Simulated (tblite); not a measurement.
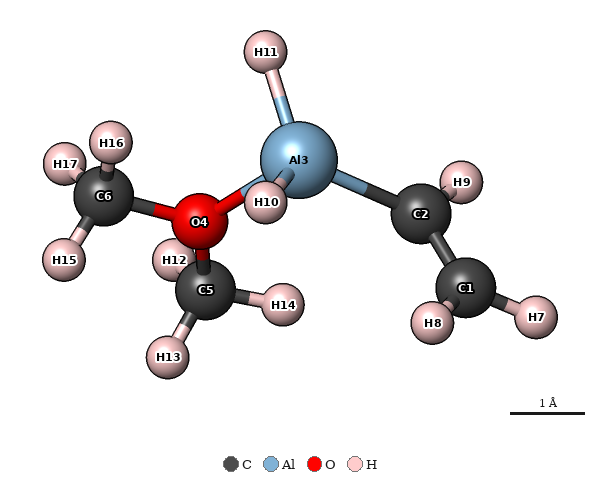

The structure as given in the input (ball-and-stick view, seen at a tilt; atoms are numbered from 1 in the order of the input). Sticks mark near contacts.

**Molecular dynamics of C4H11AlO (part 1 of 3)**

- system: C4H11AlO, SMILES C=[CH][AlH2-][O+](C)C
- method: GFN2-xTB Langevin dynamics, gas phase (tblite 0.8.0)

### Input file
```
{"job": {"kind": "md", "xc": "GFN2-xTB", "basis": "xTB", "temperature": 300, "steps": 2000, "every": 50}, "charge": 0, "multiplicity": 1}
C      2.873159    -0.477616     0.078099
C      2.020542     0.228186    -0.668013
Al     0.545498     1.217765     0.256110
O     -0.941537     0.042397     0.002317
C     -1.038805    -1.220557    -0.614699
C     -2.147518     0.503721     0.568006
H      3.763926    -0.964544    -0.304251
H      2.702780    -0.601610     1.140400
H      2.288088     0.309247    -1.727252
H      0.526059     1.205141     1.830296
H     -0.119272     2.485829    -0.398872
H     -1.733888    -1.187471    -1.458776
H     -1.371948    -1.977307     0.101409
H     -0.038719    -1.465871    -0.968958
H     -2.485757    -0.166332     1.363233
H     -1.924661     1.485870     0.986450
H     -2.924945     0.595183    -0.195409
```

The first line tells a small driver script what to run in tblite; the rest is the geometry in Å.

Run as:
```bash
OMP_NUM_THREADS=1 python <driver script> task.json out
```

### What the program printed
```
t/fs     T/K      E/eV
    0.0   259.0   -524.44457
   25.0   187.6   -524.07453
   50.0   247.6   -524.08718
   75.0   250.0   -523.97623
  100.0   235.6   -523.84017
  125.0   266.9   -523.83776
  150.0   274.6   -523.80980
  175.0   270.2   -523.90174
  200.0   307.2   -524.06403
  225.0   240.0   -523.96304
  250.0   250.2   -523.85201
  275.0   261.4   -523.79890
  300.0   386.1   -523.91611
  325.0   347.1   -523.78448
  350.0   378.6   -523.89360
  375.0   315.7   -523.77293
  400.0   322.3   -523.69900
  425.0   364.4   -523.92005
  450.0   340.6   -523.94269
  475.0   257.3   -523.79503
  500.0   364.7   -523.72688
  525.0   438.5   -523.81084
  550.0   501.8   -523.91594
  575.0   406.2   -523.88920
  600.0   321.9   -523.80766
  625.0   309.3   -523.69438
  650.0   317.0   -523.87331
  675.0   375.7   -523.94558
  700.0   279.7   -523.86427
  725.0   315.5   -523.99578
  750.0   321.5   -523.68667
  775.0   350.6   -523.89514
  800.0   292.9   -523.84856
  825.0   369.4   -524.04646
  850.0   293.3   -523.74778
  875.0   284.7   -523.81225
  900.0   409.3   -523.95704
  925.0   366.0   -523.84475
  950.0   386.5   -523.82963
  975.0   379.7   -523.72423
 1000.0   366.2   -523.58918
```

### Trajectory as extended XYZ (Å, eV, eV/Å), 41 frames, from step=0 to step=40
```
17
Properties=species:S:1:pos:R:3:forces:R:3 step=0 time_fs=0.0 energy=-524.44457 temperature=259.0
C     2.8732   -0.4776    0.0781   -0.0012   0.0011  -0.0053
C     2.0205    0.2282   -0.6680   -0.0009   0.0083   0.0011
Al    0.5455    1.2178    0.2561    0.0017  -0.0023  -0.0034
O    -0.9415    0.0424    0.0023   -0.0009  -0.0006   0.0029
C    -1.0388   -1.2206   -0.6147   -0.0040   0.0040   0.0034
C    -2.1475    0.5037    0.5680    0.0044  -0.0002   0.0011
H     3.7639   -0.9645   -0.3043    0.0064  -0.0063   0.0020
H     2.7028   -0.6016    1.1404    0.0031   0.0069   0.0057
H     2.2881    0.3092   -1.7273   -0.0005  -0.0048  -0.0051
H     0.5261    1.2051    1.8303   -0.0023  -0.0021   0.0034
H    -0.1193    2.4858   -0.3989    0.0010  -0.0021   0.0022
H    -1.7339   -1.1875   -1.4588   -0.0061  -0.0009  -0.0013
H    -1.3719   -1.9773    0.1014    0.0041  -0.0034   0.0021
H    -0.0387   -1.4659   -0.9690    0.0015   0.0001  -0.0023
H    -2.4858   -0.1663    1.3632   -0.0040  -0.0025  -0.0079
H    -1.9247    1.4859    0.9864    0.0011   0.0006   0.0034
H    -2.9249    0.5952   -0.1954   -0.0034   0.0041  -0.0020
17
Properties=species:S:1:pos:R:3:forces:R:3 step=1 time_fs=25.0 energy=-524.07453 temperature=187.6
C     2.8112   -0.6055    0.0959   -0.1915   1.3790   0.4131
C     2.0331    0.2233   -0.6143   -0.4421  -0.1552  -1.1354
Al    0.4889    1.2880    0.2577    0.5561  -0.2980  -0.2649
O    -0.9413   -0.0109   -0.0211   -1.0830   1.1024   0.6858
C    -1.0876   -1.2137   -0.6944    0.9010  -0.4653  -1.3919
C    -2.1642    0.4304    0.5898   -0.4519   0.5179   0.2054
H     3.6370   -1.1970   -0.2578   -0.0223  -0.2213  -0.2206
H     2.7693   -0.4428    1.1734   -0.0067  -0.5332  -0.0834
H     2.1479    0.1861   -1.7530    0.0036  -0.1000   1.0756
H     0.5343    1.2402    1.8056   -0.1214  -0.0045   0.2267
H    -0.2368    2.6014   -0.3078    0.1007  -0.3248  -0.0432
H    -1.6757   -1.1636   -1.6616    0.3034   0.2029   1.0734
H    -1.4798   -1.9806   -0.0433   -0.2834  -0.2876   0.1515
H    -0.0482   -1.4822   -0.9709   -0.4261  -0.0668   0.0325
H    -2.5097   -0.2808    1.4062    0.4968   0.7469  -0.9014
H    -1.9986    1.4724    1.0295    0.0169  -1.3675  -0.5035
H    -2.9684    0.5169   -0.1943    0.6499  -0.1250   0.6804
17
Properties=species:S:1:pos:R:3:forces:R:3 step=2 time_fs=50.0 energy=-524.08718 temperature=247.6
C     2.6518   -0.5928    0.0572   -0.1081  -0.6751   0.5230
C     1.8848    0.2835   -0.5520   -0.2324   0.6571  -2.2097
Al    0.4333    1.3287    0.2583   -0.7933   0.2075   0.0418
O    -1.0317    0.0151   -0.1128   -1.1972   1.0444   1.3996
C    -1.2226   -1.2231   -0.6971    0.6092  -0.7446  -0.1949
C    -2.1916    0.4112    0.6512    0.6655   1.2501   0.5119
H     3.2487   -1.3133   -0.4520    0.6590  -0.3036  -0.2411
H     2.5811   -0.7154    1.1221    0.1556   0.0190   0.3020
H     1.9977    0.3019   -1.7121   -0.1062  -0.0077   1.4123
H     0.2483    1.3535    1.8455    0.1066   0.0403  -0.2449
H    -0.2958    2.4979   -0.5729    0.1782  -0.1968   0.2640
H    -2.0605   -1.2294   -1.4096    0.0208  -0.0376   0.3044
H    -1.3197   -2.0180    0.0784   -0.1363   0.3540  -0.5399
H    -0.2979   -1.3692   -1.2508    0.0687  -0.4016  -0.1430
H    -2.3879   -0.2527    1.5306    0.3546   0.4339  -0.7137
H    -1.9773    1.4874    1.0165   -0.2471  -1.5910  -0.4505
H    -3.0703    0.4401    0.0063    0.0023  -0.0482  -0.0214
17
Properties=species:S:1:pos:R:3:forces:R:3 step=3 time_fs=75.0 energy=-523.97623 temperature=250.0
C     2.5946   -0.6538    0.0264    1.0794  -1.5504  -0.6797
C     1.8038    0.2345   -0.5110   -0.8809   1.6356  -2.1031
Al    0.3155    1.3637    0.2863    0.2582  -0.7249   0.3819
O    -1.1879    0.0866   -0.0997   -0.0927  -0.1548   0.5190
C    -1.2370   -1.2100   -0.7222    0.7917   1.1085   0.5620
C    -2.2619    0.4509    0.7698    0.6849   0.7330  -0.2373
H     3.3904   -1.2011   -0.5274   -0.4285   0.4466   0.4284
H     2.3598   -1.0456    0.9755    0.1962  -0.1969   1.0998
H     2.0347    0.4662   -1.6284   -0.1483  -0.0676   1.3334
H     0.3302    1.5623    1.9475   -0.1846  -0.0730  -0.8094
H    -0.3970    2.4062   -0.6003   -0.0579   0.3677  -0.0104
H    -2.1334   -1.2546   -1.2951   -0.8347  -0.4202  -0.2817
H    -1.1088   -1.9970    0.0191   -0.2676  -0.0804  -0.0613
H    -0.3907   -1.2193   -1.4106    0.0556  -0.0359   0.1359
H    -2.2380   -0.0515    1.7254    0.3479  -0.1842   0.3207
H    -2.1359    1.5467    0.9012    0.0684  -0.5317   0.1593
H    -3.2384    0.2976    0.3644   -0.5870  -0.2715  -0.7575
17
Properties=species:S:1:pos:R:3:forces:R:3 step=4 time_fs=100.0 energy=-523.84017 temperature=235.6
C     2.5710   -0.7600   -0.0422    0.0096   0.5946   0.7846
C     1.7727    0.2219   -0.4590   -0.2066   0.5828  -1.8423
Al    0.1920    1.3227    0.2304    0.4492   0.0439   0.7434
O    -1.2744    0.1715   -0.0078    0.7095  -1.2272  -0.7838
C    -1.2743   -1.1454   -0.6213    0.9469   1.5703   0.7779
C    -2.3606    0.4148    0.8054   -1.2302   0.0400  -0.8163
H     3.5314   -0.9660   -0.5289   -0.5370  -0.4343   0.2955
H     2.3249   -1.1740    0.9424    0.5903  -0.2190  -0.4781
H     2.0846    0.6061   -1.5170   -0.2867  -0.1317   1.2809
H    -0.1106    1.5252    1.8341    0.2797  -0.1675  -0.4121
H    -0.2549    2.6337   -0.4827   -0.0781  -0.0927  -0.2975
H    -2.1734   -1.2404   -1.1346   -1.5956  -0.3259  -1.1003
H    -1.1700   -1.9333    0.0895    0.1150  -0.4446   0.7334
H    -0.4339   -1.1482   -1.2908    0.3913  -0.0279  -0.2901
H    -2.2504    0.0470    1.7680    0.4718  -0.9964   1.9511
H    -2.4864    1.4563    0.8989    0.1110   1.5423  -0.0003
H    -3.3089    0.0406    0.4293   -0.1401  -0.3066  -0.5461
17
Properties=species:S:1:pos:R:3:forces:R:3 step=5 time_fs=125.0 energy=-523.83776 temperature=266.9
C     2.5705   -0.7600   -0.0292   -0.9072  -0.1159   1.5159
C     1.7867    0.2383   -0.4210    0.4701   0.4940  -1.2132
Al    0.2055    1.1975    0.2502    0.0343   0.5540  -0.4863
O    -1.3728    0.1991    0.0893    0.8702  -2.2683  -1.5570
C    -1.2851   -1.0931   -0.5982   -0.1386  -0.2046   1.7467
C    -2.5238    0.3791    0.7808   -2.3719  -0.7152   1.0491
H     3.4462   -1.0136   -0.5656    0.7471  -0.5049  -0.1238
H     2.3294   -1.2826    0.9353    0.4513   0.2709  -1.1551
H     2.1828    0.7533   -1.3701   -0.5045  -0.4502   0.8075
H     0.0441    1.3498    1.7709   -0.0920   0.2777   0.4228
H    -0.2673    2.2861   -0.8282    0.0141   0.0026   0.3318
H    -2.1680   -1.2501   -1.2139    0.1396   0.1575  -0.2112
H    -1.2109   -1.9805    0.1236   -0.2049   1.2547  -0.5585
H    -0.3495   -1.0590   -1.1246    0.1820   0.0520  -0.4870
H    -2.5046    0.0043    1.8018    0.3141  -0.6023   0.2627
H    -2.7074    1.4035    0.9220    0.0275   1.7364  -0.1487
H    -3.4748   -0.0256    0.3342    0.9690   0.0617  -0.1956
17
Properties=species:S:1:pos:R:3:forces:R:3 step=6 time_fs=150.0 energy=-523.80980 temperature=274.6
C     2.6608   -0.7574   -0.0310    0.6857  -1.5285  -0.1231
C     1.9262    0.2228   -0.4811   -1.1469   1.6445  -0.4252
Al    0.2698    1.1447    0.3100    0.2761   0.2011  -0.5221
O    -1.4466    0.1745    0.1447   -0.5899  -0.6115  -0.1675
C    -1.2929   -1.0458   -0.5710   -1.4078  -1.6054   0.8059
C    -2.7387    0.3989    0.7320   -0.3827   0.3453   1.2407
H     3.5019   -1.1579   -0.5882    0.3116   0.1260   0.2259
H     2.3605   -1.3470    0.8031   -0.0696  -0.3243   0.5893
H     2.3770    0.7179   -1.3583   -0.3346   0.0695  -0.0351
H     0.1594    1.4900    1.7878   -0.0356  -0.1321   0.6173
H    -0.3330    2.2619   -0.5639   -0.0143   0.3315  -0.3433
H    -1.9913   -1.1466   -1.4548    0.7953   0.5084   0.6592
H    -1.6097   -1.9323    0.1208    0.6894   1.2051  -0.8861
H    -0.2338   -1.1657   -0.8552   -0.5262   0.2132   0.0796
H    -2.8467   -0.0383    1.7778    0.5356   0.1479  -1.0872
H    -2.8663    1.4989    0.8897    0.3289  -0.7547  -0.3974
H    -3.6228    0.0204    0.1765    0.8848   0.1639  -0.2308
17
Properties=species:S:1:pos:R:3:forces:R:3 step=7 time_fs=175.0 energy=-523.90174 temperature=270.2
C     2.6442   -0.7606   -0.0432    0.8528  -0.8748   0.4334
C     1.9028    0.2227   -0.4730   -1.3604   1.5336  -0.1317
Al    0.3026    1.2324    0.3270    0.2190  -1.7052   0.9551
O    -1.4330    0.1503    0.1171    0.0531   1.7813   0.5822
C    -1.3849   -1.0609   -0.4934   -0.9997  -1.7102  -1.2282
C    -2.7238    0.4654    0.6182    0.0704   1.6623   0.7514
H     3.6160   -1.0634   -0.3999    0.2061   0.1465  -0.3744
H     2.3288   -1.3441    0.7751   -0.4217  -0.7218   0.8410
H     2.3542    0.8062   -1.2616    0.2189   0.3463  -0.6825
H     0.1143    1.0077    1.9549    0.0734   0.4215  -0.5603
H    -0.1336    2.4538   -0.4229   -0.2935   0.7155  -0.2652
H    -1.8866   -1.0795   -1.5002    0.5443   0.2799   0.4203
H    -1.9700   -1.7603    0.0936   -0.0578  -0.5986   0.3510
H    -0.3751   -1.4455   -0.5633    0.2442   0.2859  -0.1096
H    -3.0510   -0.2231    1.4056    0.2570  -0.0470  -0.0887
H    -2.6974    1.5184    1.0665    0.3217  -1.3160  -0.4849
H    -3.4938    0.5058   -0.1478    0.0722  -0.1991  -0.4089
17
Properties=species:S:1:pos:R:3:forces:R:3 step=8 time_fs=200.0 energy=-524.06403 temperature=307.2
C     2.5104   -0.6719   -0.0461   -0.8719  -0.0735   0.7329
C     1.8383    0.3775   -0.5412   -0.2261  -1.1656   0.8060
Al    0.2744    1.2340    0.3165   -0.4846   0.3052   0.9881
O    -1.3516    0.1565    0.0781   -0.1316   0.8886   0.8456
C    -1.4094   -1.1521   -0.4236   -0.2429   0.3689  -0.3942
C    -2.5914    0.6872    0.5873    0.6970   0.8026  -1.2262
H     3.5082   -0.9888   -0.3176   -0.0731  -0.0090  -0.1335
H     2.0113   -1.2545    0.7455    0.5258   0.1004  -0.3045
H     2.3574    0.8788   -1.3007    0.7645   0.9788  -1.2156
H     0.3078    1.3343    2.0125   -0.1182  -0.1842  -0.8793
H    -0.4166    2.4769   -0.3470    0.0690   0.0539  -0.0552
H    -1.9379   -1.1760   -1.3760   -0.1678   0.0052  -0.1753
H    -1.8896   -1.8312    0.2579   -0.1915  -0.3283   0.4710
H    -0.3864   -1.4369   -0.5881    0.4785  -0.2207  -0.0586
H    -3.0425    0.0199    1.2639   -0.5019  -0.8623   0.8162
H    -2.4815    1.6708    1.0419    0.9054  -0.1582   0.3839
H    -3.2485    0.9421   -0.2316   -0.4307  -0.5017  -0.6014
17
Properties=species:S:1:pos:R:3:forces:R:3 step=9 time_fs=225.0 energy=-523.96304 temperature=240.0
C     2.3819   -0.6171   -0.0361   -0.8927   0.1916  -0.4742
C     1.7854    0.4783   -0.5925    0.6084  -1.9531   1.1398
Al    0.2189    1.2937    0.3101    0.1720   1.0040   0.1323
O    -1.2460    0.1629    0.1320    0.3440   0.7395   0.0527
C    -1.4353   -1.1605   -0.2998    0.4346  -0.1756   1.1538
C    -2.4076    0.8184    0.5867   -0.6577   0.4223  -2.3647
H     3.2562   -1.0721   -0.5284   -0.3168   0.1243   0.6175
H     1.9295   -1.1800    0.8066    0.4799   0.4974  -0.5236
H     2.3890    0.7710   -1.4208    0.0678   0.8348  -0.7808
H     0.0624    1.2138    1.8790    0.1718   0.0502   0.0974
H    -0.3471    2.7074   -0.2888    0.0533  -0.5167   0.0846
H    -2.1761   -1.1545   -1.0724   -0.4482  -0.3782  -0.5720
H    -1.7679   -1.7577    0.5911    0.2152   0.1216  -0.8444
H    -0.4467   -1.5025   -0.6598   -0.5720   0.0626   0.1560
H    -2.8486    0.3226    1.3897   -0.7910  -0.9643   1.2530
H    -2.2758    1.8487    0.8353    1.1222   0.6282   0.5260
H    -3.1096    0.9504   -0.2723    0.0092  -0.6886   0.3468
17
Properties=species:S:1:pos:R:3:forces:R:3 step=10 time_fs=250.0 energy=-523.85201 temperature=250.2
C     2.2800   -0.5980   -0.0511   -1.2569   1.6955  -0.5765
C     1.7505    0.5350   -0.5833    0.9612  -1.0665   0.1755
Al    0.2092    1.4753    0.3280    0.4461  -0.1538  -1.9856
O    -1.1860    0.1045    0.1362    2.3316   0.7661  -0.4080
C    -1.4569   -1.2296   -0.1741   -0.9414   0.4224   1.1163
C    -2.2438    0.8242    0.5737   -2.3164   0.3347   0.6110
H     3.1180   -1.1058   -0.4320    0.9175  -0.4210  -0.4307
H     1.8176   -1.0488    0.7785   -0.4564  -0.5144   0.9871
H     2.3794    0.8340   -1.4377   -0.4714   0.4369   0.0554
H     0.1603    1.3338    1.7992   -0.0556   0.2165   1.2596
H    -0.4917    2.7301   -0.5022    0.2282  -0.4421   0.4797
H    -2.3461   -1.2079   -0.8018   -0.1905  -0.6112  -0.0486
H    -1.6091   -1.7289    0.8092   -0.1947  -0.2828  -0.7543
H    -0.6232   -1.6295   -0.6876    0.7916  -0.3959  -0.4284
H    -2.7705    0.2948    1.3940   -0.0823   0.1706  -0.3728
H    -1.9801    1.8023    0.9407    0.7824   0.3343   0.4308
H    -2.9102    1.0904   -0.2512   -0.4929  -0.4893  -0.1106
17
Properties=species:S:1:pos:R:3:forces:R:3 step=11 time_fs=275.0 energy=-523.79890 temperature=261.4
C     2.2026   -0.5617   -0.1750    0.1898  -1.0368   1.6294
C     1.7242    0.6173   -0.5328    1.0485   0.3636  -1.4651
Al    0.2564    1.6106    0.2949   -1.0736   0.3806  -1.5031
O    -1.1962    0.1282    0.1413    1.1953   0.6609   0.2315
C    -1.3511   -1.2950   -0.0902   -1.2653   2.1325   0.1278
C    -2.3230    0.7906    0.6816   -0.9824  -0.7723   0.1518
H     3.0102   -1.1660   -0.5692    0.0595   0.3323  -0.5733
H     1.8802   -0.9974    0.7792   -0.2443  -0.0029  -0.2575
H     2.2490    1.0019   -1.4568   -0.6135  -0.0318   0.5388
H     0.2006    2.1266    1.6878    0.0258  -0.0062   1.0859
H    -0.6148    2.6939   -0.6350    0.3804  -0.5711   0.2775
H    -2.3051   -1.3175   -0.6223    0.0122  -0.7974  -0.0837
H    -1.3911   -1.7785    0.8674   -0.0689  -0.5034   0.3502
H    -0.5472   -1.6338   -0.6921    0.6937  -0.1559  -0.4006
H    -2.8276    0.0462    1.3572   -0.0440   0.8360  -0.5529
H    -2.0371    1.6572    1.2799    0.4134  -0.1275  -0.0229
H    -2.9879    1.2001   -0.1183    0.2733  -0.7008   0.4664
17
Properties=species:S:1:pos:R:3:forces:R:3 step=12 time_fs=300.0 energy=-523.91611 temperature=386.1
C     2.1992   -0.5642   -0.2349   -0.5656  -1.4257   1.6527
C     1.8156    0.6771   -0.4831    0.0441   0.3136  -0.9926
Al    0.2074    1.5942    0.2387   -0.2621  -0.4946   0.4609
O    -1.2445    0.2181    0.2466   -0.2339   0.4125   0.0661
C    -1.3153   -1.1788   -0.1135    1.4426   2.1425  -2.1660
C    -2.4601    0.7155    0.8460    0.2240   0.0961  -0.4967
H     2.9217   -1.1813   -0.7583    0.0928   0.3018  -0.1328
H     1.7706   -1.0998    0.6673    0.4750   0.5434  -0.9523
H     2.2944    1.0838   -1.3940   -0.0542   0.1657   0.1750
H     0.1111    1.7011    1.8252   -0.0253   0.2708  -0.1894
H    -0.6025    2.5482   -0.7014    0.0178   0.1546   0.0802
H    -2.1562   -1.2303   -0.8044   -0.1251  -0.6463   0.0990
H    -1.3783   -1.7829    0.7510   -0.0566  -0.7107   0.6413
H    -0.3435   -1.3227   -0.7327   -1.4384  -0.1050   1.1922
H    -2.7138   -0.0697    1.5465   -0.6777   0.2524   0.3694
H    -2.2878    1.6865    1.3301    0.5647  -0.4507   0.1408
H    -3.2782    0.9718    0.1322    0.5777  -0.8203   0.0523
```

Run time: the tblite run behind this (17 atoms in its input) took 40 s of wall time on one thread of Intel Xeon at 2.5 GHz, with a peak memory of 0.18 GiB. The host was shared, so the time is rough.
